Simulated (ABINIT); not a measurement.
# Elastic calculation of B (part 1 of 3)

The run: elastic calculation of B (Im-3m, 3 atoms in the cell). Method and program: Kohn-Sham DFT of a periodic cell, LDA, JTH PAW LDA v2.0, no spin polarisation (ABINIT 10.8.3).

The structure was built on a prototype by a generator; it need not be a known phase.

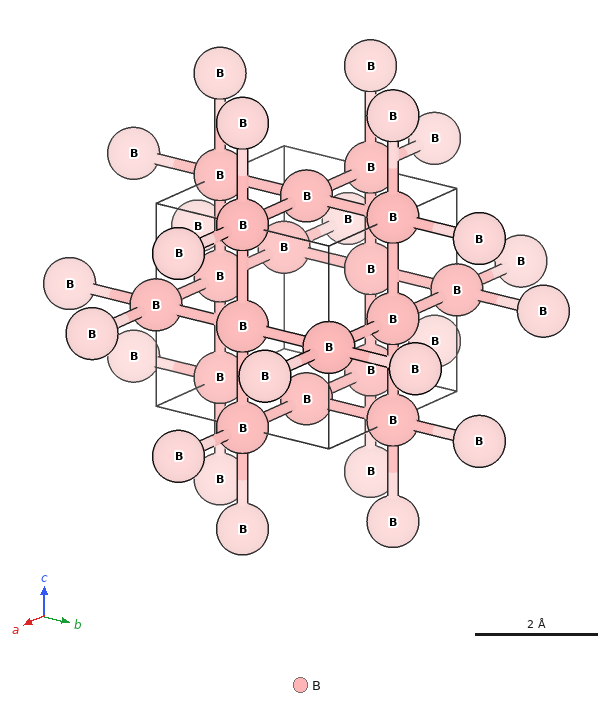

*The structure as given in the input (ball-and-stick view of the cell 2 times as large as that of the calculation, set on its symmetry axes, seen at an oblique angle; neighbours outside the cell are drawn fainter). An atom can appear more than once, as a periodic image.*

Near neighbours in the periodic cell (some may lie outside the picture): B has 4 B at 1.77 Å.

## The input
```
# Datasets
ndtset 2

# Pseudopotentials
pp_dirpath "./"
pseudos "B.LDA_PW-JTH.xml"

# Structure
acell 3*1.0 Angstrom
rprim
    -1.7658226400     1.7658226400     1.7658226400
     1.7658226400    -1.7658226400     1.7658226400
     1.7658226400     1.7658226400    -1.7658226400
ntypat 1
znucl 5
natom 3
typat 1 1 1
chkprim 0
chksymtnons 0
tolsym 1.0e-6
xred
            0.0            1/2            1/2
            1/2            0.0            1/2
            1/2            1/2            0.0

# Plane-wave basis
ecut 408.170794 eV
pawecutdg 30.0
ecutsm 0.5

# k points
ngkpt 6 6 6
nshiftk 2
shiftk
     0.2500000000     0.2500000000     0.2500000000
    -0.2500000000    -0.2500000000    -0.2500000000

# Exchange and correlation
ixc 7

# Bands and occupations
nband 13
occopt 3
tsmear 0.05 eV

# SCF cycle
nstep 80

# Output
prteig 0
prtebands 0
prtwf 0
prtden 0
prtpot 0

# Dataset 1: ground state
kptopt1 1
tolvrs1 1.0e-11
prtwf1 1
tolwfr1 1.0e-14
nbdbuf1 4
nline1 6

# Dataset 2: response at q = 0 to atomic displacements, strain
rfphon2 1
rfstrs2 3
rfatpol2 1 3
rfdir2 1 1 1
getwfk2 1
kptopt2 2
nqpt2 1
qpt2 0.0 0.0 0.0
tolvrs2 1.0e-8
```

## File mrgddb.in
```
merged_DDB
B
2
runo_DS1_DDB
runo_DS2_DDB
```

## File anaddb.abi
```
ddb_filepath "merged_DDB"
output_file "anaddb.abo"
outdata_prefix "ana"
asr 1
chneut 0
dipdip 0
dieflag 0
enunit 0
elaflag 5
instrflag 1
eivec 1
nph1l 1
qph1l 0.0 0.0 0.0 1.0
```

Run on 1 thread of Arm Neoverse V1, 24 GiB of memory available, shared host.

Launched with:
```bash
abinit run.abi > log 2>&1
mrgddb < mrgddb.in > mrgddb.log 2>&1
anaddb anaddb.abi > anaddb.log 2>&1
```

## Log
```
.Version 10.8.3 of ABINIT
 DATASET    1 : space group Im -3 m (#229); Bravais cI (body-center cubic)
================================================================================
 Values of the parameters that define the memory need for DATASET  1.
     intxc =       0    ionmov =       0      iscf =      17    lmnmax =       8
     lnmax =       4     mgfft =      24  mpssoang =       2    mqgrid =    3001
     natom =       3  nloc_mem =       2    nspden =       1   nspinor =       1
    nsppol =       1      nsym =      48    n1xccc =       1    ntypat =       1
    occopt =       3   xclevel =       1
       mpw =         427          nfft =       13824          nkpt =          20
 PAW method is used; the additional fine FFT grid is defined by:
   mgfftf=        30    nfftf =     27000
================================================================================
================================================================================

 DATASET    2 : space group Im -3 m (#229); Bravais cI (body-center cubic)
================================================================================
 Values of the parameters that define the memory need for DATASET  2 (RF).
     intxc =       0      iscf =       7    lmnmax =       8     lnmax =       4
     mgfft =      24  mpssoang =       2    mqgrid =    3001     natom =       3
  nloc_mem =       2    nspden =       1   nspinor =       1    nsppol =       1
      nsym =      48    n1xccc =       1    ntypat =       1    occopt =       3
   xclevel =       1
      nfft =       13824          nkpt =         216
================================================================================
================================================================================

--------------------------------------------------------------------------------
------------- Echo of variables that govern the present computation ------------
--------------------------------------------------------------------------------
 -outvars: echo values of preprocessed input variables --------
            acell      1.8897261259E+00  1.8897261259E+00  1.8897261259E+00 Bohr
              amu      1.08110000E+01
          chkprim           0
      chksymtnons           0
             ecut      1.50000000E+01 Hartree
           ecutsm      5.00000000E-01 Hartree
           getwfk1          0
           getwfk2          1
             iscf1         17
             iscf2          7
              ixc           7
           jdtset        1    2
                       outvar_i_n : Printing only first  50 k-points.
           kptopt1          1
           kptopt2          2
         kptrlatt        6    0    6      0    6    6     -6   -6    0
          kptrlen      4.00430541E+01
            natom           3
            nband1         13
            nband2         13
           nbdbuf1          4
           nbdbuf2          2
           ndtset           2
            ngfft          24      24      24
          ngfftdg          30      30      30
             nkpt1         20
             nkpt2        216
            nline1          6
            nline2          4
             nqpt1          0
             nqpt2          1
            nstep          80
             nsym          48
           ntypat           1
                       prtocc : prtvol=0, do not print more k-points.
           occopt           3
        optdriver1          0
        optdriver2          1
        pawecutdg      3.00000000E+01 Hartree
           prtden           0
        prtebands           0
           prteig           0
            prtwf1          1
            prtwf2          0
           rfphon1          0
           rfphon2          1
           rfstrs1          0
           rfstrs2          3
            rprim     -1.7658226400E+00  1.7658226400E+00  1.7658226400E+00
                       1.7658226400E+00 -1.7658226400E+00  1.7658226400E+00
                       1.7658226400E+00  1.7658226400E+00 -1.7658226400E+00
           shiftk      5.00000000E-01  5.00000000E-01 -5.00000000E-01
          spgroup         229
           tolsym      1.00000000E-06
           tolvrs1     1.00000000E-11
           tolvrs2     1.00000000E-08
           tolwfr1     1.00000000E-14
           tolwfr2     0.00000000E+00
           tsmear      1.83746611E-03 Hartree
            typat      1  1  1
           useylm           1
                       outvars : Printing only first  50 k-points.
           xangst      1.7658226400E+00  0.0000000000E+00  0.0000000000E+00
                       0.0000000000E+00  1.7658226400E+00  0.0000000000E+00
                      -3.2800486089E-17 -3.2800486089E-17  1.7658226400E+00
            xcart      3.3369211765E+00  0.0000000000E+00  0.0000000000E+00
                       0.0000000000E+00  3.3369211765E+00  0.0000000000E+00
                      -6.1983935505E-17 -6.1983935505E-17  3.3369211765E+00
             xred     -1.8575187194E-17  5.0000000000E-01  5.0000000000E-01
                       5.0000000000E-01 -1.8575187194E-17  5.0000000000E-01
                       5.0000000000E-01  5.0000000000E-01 -1.8575187194E-17
            znucl        5.00000

================================================================================

 chkinp: Checking input parameters for consistency, jdtset=   1.

 chkinp: Checking input parameters for consistency, jdtset=   2.

================================================================================
== DATASET  1 ==================================================================

--- !DatasetInfo
iteration_state: {dtset: 1, }
dimensions: {natom: 3, nkpt: 20, mband: 13, nsppol: 1, nspinor: 1, nspden: 1, mpw: 427, }
cutoff_energies: {ecut:  15.0, pawecutdg:  30.0, }
electrons: {nelect:   9.00000000E+00, charge:   0.00000000E+00, occopt:   3.00000000E+00, tsmear:   1.83746611E-03, }
meta: {optdriver: 0, ionmov: 0, optcell: 0, iscf: 17, paral_kgb: 0, }
...

 Exchange-correlation functional for the present dataset will be:
  LDA: Perdew-Wang 92 LSD fit to Ceperley-Alder data - ixc=7
  J.P.Perdew and Y.Wang, PRB 45, 13244 (1992)

 Real(R)+Recip(G) space primitive vectors, cartesian coordinates (Bohr,Bohr^-1):
 R(1)= -3.3369212  3.3369212  3.3369212  G(1)=  0.0000000  0.1498387  0.1498387
 R(2)=  3.3369212 -3.3369212  3.3369212  G(2)=  0.1498387  0.0000000  0.1498387
 R(3)=  3.3369212  3.3369212 -3.3369212  G(3)=  0.1498387  0.1498387  0.0000000
 Unit cell volume ucvol=  1.4862704E+02 bohr^3
 Angles (23,13,12)=  1.09471221E+02  1.09471221E+02  1.09471221E+02 degrees

 Coarse grid specifications (used for wave-functions):

 getcut: wavevector=  0.0000  0.0000  0.0000  ngfft=  24  24  24
         ecut(hartree)=     15.000   => boxcut(ratio)=   2.38174

 getcut : COMMENT -
  Note that boxcut > 2.2 ; recall that boxcut=Gcut(box)/Gcut(sphere) = 2
  is sufficient for exact treatment of convolution.
  Such a large boxcut is a waste : you could raise ecut
  e.g. ecut=   21.272527 Hartrees makes boxcut=2

 Fine grid specifications (used for densities):

 getcut: wavevector=  0.0000  0.0000  0.0000  ngfft=  30  30  30
         ecut(hartree)=     30.000   => boxcut(ratio)=   2.10518

--- Pseudopotential description ------------------------------------------------
- pspini: atom type   1  psp file is ./B.LDA_PW-JTH.xml
 Pseudopotential format is: paw10
 basis_size (lnmax)=  4 (lmn_size=  8), orbitals=   0   0   1   1
 Spheres core radius: rc_sph= 1.70616958
 Shapefunction is SIN type: shapef(r)=[sin(pi*r/rshp)/(pi*r/rshp)]**2
 Radius for shape functions =  1.40269776
 Compensation charge density is not taken into account in XC energy/potential

   1.08911191E+02                                ecore*ucvol(ha*bohr**3)
--------------------------------------------------------------------------------

================================================================================

--- !BeginCycle
iteration_state: {dtset: 1, }
solver: {iscf: 17, nstep: 80, nline: 6, wfoptalg: 10, }
tolerances: {tolwfr: 1.00E-14, tolvrs: 1.00E-11, }
...

     iter   Etot(hartree)      deltaE(h)  residm     nres2
 ETOT  1  -8.4665264400905    -8.467E+00 4.552E-01 4.381E+00
 ETOT  2  -8.5112821228570    -4.476E-02 1.158E-05 6.444E-01
 ETOT  3  -8.5077807922481     3.501E-03 1.269E-04 1.124E-02
 ETOT  4  -8.5078066297758    -2.584E-05 1.260E-06 1.484E-03
 ETOT  5  -8.5078053612222     1.269E-06 4.134E-08 2.757E-04
 ETOT  6  -8.5078049377522     4.235E-07 3.387E-09 2.712E-06
 ETOT  7  -8.5078049326087     5.143E-09 4.842E-10 1.264E-07
 ETOT  8  -8.5078049322637     3.451E-10 2.645E-11 4.281E-09
 ETOT  9  -8.5078049322588     4.855E-12 3.357E-13 1.295E-10
 ETOT 10  -8.5078049322585     2.913E-13 9.974E-15 2.130E-12

 At SCF step   10  max residual=  9.97E-15 < tolwfr=  1.00E-14 AND nres2   =  2.13E-12 < tolvrs=  1.00E-11 =>converged.

 Cartesian components of stress tensor (hartree/bohr^3)
  sigma(1 1)=  2.26507356E-05  sigma(3 2)=  0.00000000E+00
  sigma(2 2)=  2.26507356E-05  sigma(3 1)=  0.00000000E+00
  sigma(3 3)=  2.26507356E-05  sigma(2 1)=  0.00000000E+00

--- !ResultsGS
iteration_state: {dtset: 1, }
comment   : Summary of ground state results
lattice_vectors:
- [ -3.3369212,   3.3369212,   3.3369212, ]
- [  3.3369212,  -3.3369212,   3.3369212, ]
- [  3.3369212,   3.3369212,  -3.3369212, ]
lattice_lengths: [   5.77972,    5.77972,    5.77972, ]
lattice_angles: [109.471, 109.471, 109.471, ] # degrees, (23, 13, 12)
lattice_volume:   1.4862704E+02
convergence: {deltae:  2.913E-13, res2:  2.130E-12, residm:  9.974E-15, diffor: null, }
etotal    :  -8.50780493E+00
entropy   :   0.00000000E+00
fermie    :   2.71504587E-01
cartesian_stress_tensor: # hartree/bohr^3
- [  2.26507356E-05,   0.00000000E+00,   0.00000000E+00, ]
- [  0.00000000E+00,   2.26507356E-05,   0.00000000E+00, ]
- [  0.00000000E+00,   0.00000000E+00,   2.26507356E-05, ]
pressure_GPa:  -6.6641E-01
xred      :
- [ -1.8575E-17,   5.0000E-01,   5.0000E-01,  B]
- [  5.0000E-01,  -1.8575E-17,   5.0000E-01,  B]
- [  5.0000E-01,   5.0000E-01,  -1.8575E-17,  B]
cartesian_forces: # hartree/bohr
- [ -0.00000000E+00,  -0.00000000E+00,  -0.00000000E+00, ]
- [ -0.00000000E+00,  -0.00000000E+00,  -0.00000000E+00, ]
- [ -0.00000000E+00,  -0.00000000E+00,  -0.00000000E+00, ]
force_length_stats: {min:   0.00000000E+00, max:   0.00000000E+00, mean:   0.00000000E+00, }
...

 Integrated electronic density in atomic spheres:
 ------------------------------------------------
 Atom  Sphere_radius  Integrated_density
    1        1.70617          1.80607144
    2        1.70617          1.80607144
    3        1.70617          1.80607144

================================================================================

 ----iterations are completed or convergence reached----

 Mean square residual over all n,k,spin=   45.085E-16; max=  99.745E-16
 reduced coordinates (array xred) for    3 atoms
      -0.000000000000      0.500000000000      0.500000000000
       0.500000000000     -0.000000000000      0.500000000000
       0.500000000000      0.500000000000     -0.000000000000
 rms dE/dt=  0.0000E+00; max dE/dt=  0.0000E+00; dE/dt below (all hartree)
    1       0.000000000000      0.000000000000      0.000000000000
    2       0.000000000000      0.000000000000      0.000000000000
    3       0.000000000000      0.000000000000      0.000000000000

 cartesian coordinates (angstrom) at end:
    1      1.76582264000000     0.00000000000000     0.00000000000000
    2      0.00000000000000     1.76582264000000     0.00000000000000
    3     -0.00000000000000    -0.00000000000000     1.76582264000000

 cartesian forces (hartree/bohr) at end:
    1     -0.00000000000000    -0.00000000000000    -0.00000000000000
    2     -0.00000000000000    -0.00000000000000    -0.00000000000000
    3     -0.00000000000000    -0.00000000000000    -0.00000000000000
 frms,max,avg= 0.0000000E+00 0.0000000E+00   0.000E+00  0.000E+00  0.000E+00 h/b
```

The LDA elastic-constant run behind this (3 atoms in its input) needed 76 s of wall time on one thread of Arm Neoverse V1. The machine was shared with other jobs.
